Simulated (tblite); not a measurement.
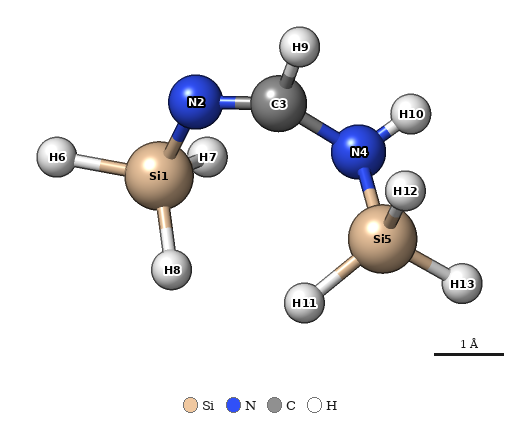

*The input geometry (ball-and-stick view, seen at a tilt; atoms are numbered from 1 in the order of the input).*

Bond lengths as drawn: C–H 1.18 Å, C–N 1.26 to 1.41 Å, H–N 0.94 Å, H–Si 1.44 to 1.54 Å and N–Si 1.69 to 1.72 Å.

## Run report: CH8N2Si2, single-point calculation

System: CH8N2Si2, SMILES [SiH3]N=CN[SiH3].
Method: IPEA1-xTB, R-SCC, GBSA solvent toluene (tblite 0.8.0).

The geometry: force field.

Input file (job.py)
```python
import json
import numpy as np
from ase import Atoms
from ase.units import Bohr
from tblite.ase import TBLite
from ase.units import Hartree
from ase.units import Debye

mol = Atoms(["Si", "N", "C", "N", "Si", "H", "H", "H", "H", "H", "H", "H", "H"], positions=Bohr * np.array([
    [-3.621849, 2.004244, -0.341851],
    [-1.519718, 1.915993, 2.050542],
    [0.687671, 1.145741, 1.610425],
    [2.091549, 0.310860, -0.506447],
    [2.280144, -2.923595, -0.633814],
    [-6.119122, 3.105198, 0.678223],
    [-2.732355, 3.832365, -2.349496],
    [-4.071415, -0.441251, -1.429389],
    [2.073785, 1.266305, 3.343681],
    [3.763201, 0.935036, -0.513439],
    [-0.252845, -4.137177, -0.593374],
    [3.828207, -3.635644, 1.662203],
    [3.631487, -3.443459, -2.949485],
]))
start = mol.get_positions()

mol.calc = TBLite(
    method="IPEA1-xTB",
    charge=0,
    accuracy=0.01,
    guess="sad",
    electronic_temperature=2000,
    solvation=("gbsa", "toluene"),
    verbosity=0,
)
print(f"Energy: {mol.get_potential_energy() / Hartree:.6f} Eh")
print(f"Dipole: {np.linalg.norm(mol.get_dipole_moment()) / Debye:.4f} D")
for a, q in zip(mol, mol.get_charges()):
    print(f"{a.symbol}{a.index + 1} {q:+.4f}")
json.dump(dict(energy=mol.get_potential_energy(), forces=mol.get_forces().tolist(), dipole=mol.get_dipole_moment().tolist(), charges=mol.get_charges().tolist(),
               symbols=mol.get_chemical_symbols(), start=start.tolist(), final=mol.positions.tolist()), open("results.json", "w"))
```

Machine: 1 thread of AMD EPYC (Zen 3), 189 GiB of memory available, shared host.

Launched with:
```bash
python job.py
```

The program's output
```
Energy: -18.392506 Eh
Dipole: 5.0087 D
Si1 +0.1632
N2 -0.2683
C3 +0.1791
N4 -0.2404
Si5 +0.2392
H6 -0.0788
H7 -0.0737
H8 -0.0608
H9 +0.0513
H10 +0.2101
H11 -0.0435
H12 -0.0429
H13 -0.0344
```

Results in brief

| quantity | value |
| --- | --- |
| outcome | converged |
| total energy | −18.392506 hartree |
| largest force | 6.674 eV/Å |
| dipole moment | 5.01 D |
| peak memory | 0.11 GiB |

Notes

Settings chosen away from the usual ones: accuracy; etemp; guess; solvent; solvent_model. These settings are looser than, or depart from, a standard set-up, so the numbers are not reference values for this system.

Run time: the tblite run behind this (13 atoms in its input) took 0.4 s (wall time) on one thread of AMD EPYC (Zen 3). The machine was shared, so the time is rough.
